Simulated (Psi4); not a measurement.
**M06-L/def2-TZVP run of C2H3O+ (SMILES CC#[O+])**

What is the energy change on altering one bond length of C2H3O+ at M06-L/def2-TZVP? 

The results are computed with Psi4 1.11.

2 further runs of the same task are left out: 2 that didn't finish.

### Step 1. The system as given

C2H3O+ has 6 atoms, charge +1, and is taken as a singlet. SMILES: `CC#[O+]`. The shape is that of a PBE0-D4/def2-TZVP optimisation.

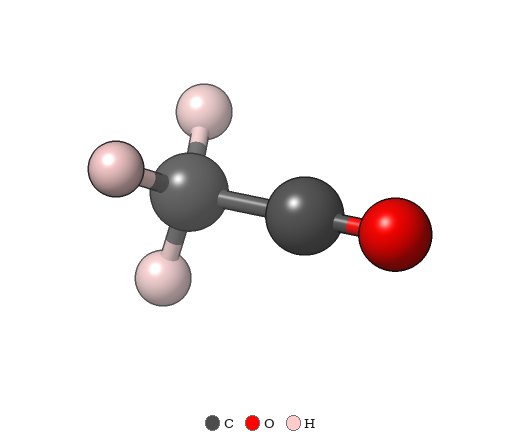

The structure, seen from a chosen angle (carbon dark grey, oxygen red, hydrogen pink).

### Step 2. The energy at M06-L/def2-TZVP

job.dat reads:

```
memory 1600 MB

molecule {
  1 1
  C     -0.60773592     0.58279154    -0.36396125
  C      1.16728383    -1.11985170     0.69919867
  O      2.55850020    -2.45286451     1.53200097
  H     -0.13927282     0.84489655    -2.36820478
  H     -2.50218636    -0.23810549    -0.15779213
  H     -0.47639996     2.38332259     0.65856955
  units au
  symmetry c1
}

set basis def2-TZVP
set puream true
set e_convergence 1e-09
set d_convergence 1e-08
set scf_type pk
set dft_radial_points 99
set dft_spherical_points 590

E, wfn = energy('m06-l', return_wfn=True)
oeprop(wfn, 'QUADRUPOLE', 'LOWDIN_CHARGES', 'MAYER_INDICES', title='M06-L')
print_variables()
```

On the command line:

```console
$ psi4 -n 1 job.dat job.out
```

job.out:

```text
[...]
  Running in c1 symmetry.
[...]
  Nuclear repulsion =   64.708135197237624
[...]
  Multiplicity = 1
[...]
  Nalpha       = 11
  Nbeta        = 11
[...]
    Number of basis functions: 111
[...]
   @RKS iter   1:  -152.81824146587326   -4.96225e-02   5.47030e-03 DIIS/ADIIS
[...]
   @RKS iter  11:  -152.97380218950082   -3.83693e-12   3.24533e-09 DIIS
[...]
    Orbital Energies [Eh]
    ---------------------
    Doubly Occupied:
       1A    -19.357116     2A    -10.492194     3A    -10.362360
       4A     -1.420164     5A     -1.044556     6A     -0.798579
       7A     -0.744166     8A     -0.744162     9A     -0.735353
      10A     -0.657666    11A     -0.657654
[...]
  @RKS Final Energy:  -152.97380218950082
   => Energetics <=
    Nuclear Repulsion Energy =             64.7081351972376240
    One-Electron Energy =                -328.1543640677904818
    Two-Electron Energy =                 130.6954657515605618
    DFT Exchange-Correlation Energy =     -20.2230390705084950
    Empirical Dispersion Energy =           0.0000000000000000
    VV10 Nonlocal Energy =                  0.0000000000000000
    Total Energy =                       -152.9738021895008160
[...]
 Multipole Moments:
 ------------------------------------------------------------------------------------
     Multipole            Electronic (a.u.)      Nuclear  (a.u.)        Total (a.u.)
 ------------------------------------------------------------------------------------
 L = 1.  Multiply by 2.5417464519 to convert [e a0] to [Debye]
 Dipole X            :          2.2361671           -3.0822134           -0.8460462
 Dipole Y            :         -2.1447067            2.9556645            0.8109578
 Dipole Z            :          1.3393189           -1.8458973           -0.5065785
 Magnitude           :                                                    1.2767414
 L = 2.  Multiply by 1.3450342976 to convert [e a0^2] to [Debye ang]
 Quadrupole XX       :        -59.4438697           51.0357125           -8.4081572
 Quadrupole XY       :         41.7962021          -43.3507705           -1.5545685
[...]
```

Run time: 26 s. Hardware: 1 thread of Intel Xeon 6975P-C (Granite Rapids), shared host; peak memory 0.62 GiB.

### Step 3. The distorted shape

c2h3o_ase.py reads:

```python
import numpy as np
from ase.calculators.psi4 import Psi4
from ase import Atoms

atoms = Atoms(['C', 'C', 'O', 'H', 'H', 'H'], positions=[
    [-0.332024, 0.165496, -0.273756],
    [0.607276, -0.735504, 0.288844],
    [1.343476, -1.440904, 0.729544],
    [-0.084124, 0.304196, -1.334356],
    [-1.334524, -0.268904, -0.164656],
    [-0.252100, 1.261200, 0.348500],
])
calc = Psi4(atoms=atoms, method='m06-l', basis='def2-TZVP', memory='1600MB', num_threads=1, charge=1, multiplicity=1, label='c2h3o')
calc.psi4.set_options({'puream': True, 'e_convergence': 1e-09, 'd_convergence': 1e-08, 'scf_type': 'pk', 'dft_radial_points': 99, 'dft_spherical_points': 590})
atoms.calc = calc

print(f'energy: {atoms.get_potential_energy():.6f} eV')
```

On the command line:

```console
$ python c2h3o_ase.py
```

c2h3o.dat:

```text
[...]
  Running in c1 symmetry.
[...]
  Nuclear repulsion =   64.153246239277280
[...]
  Multiplicity = 1
[...]
  Nalpha       = 11
  Nbeta        = 11
[...]
    Number of basis functions: 111
[...]
   @RKS iter   1:  -152.80860577765455   -7.76687e-02   5.38312e-03 DIIS/ADIIS
[...]
   @RKS iter  12:  -152.96114586315900   -1.30740e-12   1.25904e-09 DIIS
[...]
    Orbital Energies [Eh]
    ---------------------
    Doubly Occupied:
       1A    -19.353388     2A    -10.488483     3A    -10.371730
       4A     -1.416915     5A     -1.035913     6A     -0.792522
       7A     -0.741122     8A     -0.738678     9A     -0.727224
      10A     -0.654850    11A     -0.636897
[...]
  @RKS Final Energy:  -152.96114586315900
   => Energetics <=
    Nuclear Repulsion Energy =             64.1532462392772800
    One-Electron Energy =                -327.1661236128607015
    Two-Electron Energy =                 130.2241760096574694
    DFT Exchange-Correlation Energy =     -20.1724444992330589
    Empirical Dispersion Energy =           0.0000000000000000
    VV10 Nonlocal Energy =                  0.0000000000000000
    Total Energy =                       -152.9611458631590040
[...]
 Multipole Moments:
 ------------------------------------------------------------------------------------
     Multipole            Electronic (a.u.)      Nuclear  (a.u.)        Total (a.u.)
 ------------------------------------------------------------------------------------
 L = 1.  Multiply by 2.5417464519 to convert [e a0] to [Debye]
 Dipole X            :          2.2116375           -3.0731292           -0.8614917
 Dipole Y            :         -2.1879884            3.0802009            0.8922125
 Dipole Z            :          1.2918890           -1.7751724           -0.4832834
 Magnitude           :                                                    1.3310800
[...]
```

The script printed:

```text
energy: -4162.284787 eV
```

It took 30 s on 1 thread of Intel Xeon 6975P-C (Granite Rapids), shared host; peak memory 0.65 GiB.

### Step 4. What came out

At M06-L/def2-TZVP:

```
                                                         quantity          value
                                        first shape: total energy  -152.97380 Eh
                                         first shape: HOMO energy      -17.90 eV
                                         first shape: LUMO energy       -9.04 eV
                                       first shape: HOMO–LUMO gap        8.86 eV
                                    distorted shape: total energy  -152.96115 Eh
                                     distorted shape: HOMO energy      -17.33 eV
                                     distorted shape: LUMO energy       -9.09 eV
                                   distorted shape: HOMO–LUMO gap        8.24 eV
energy change with the C1–H6 bond stretched from 1.098 to 1.263 Å       0.344 eV
```

**Reading.** With the C1–H6 bond stretched from 1.098 to 1.263 Å the energy rises by 0.34 eV (33.2 kJ/mol). The first shape isn't relaxed at this level, so the change isn't measured from a minimum.
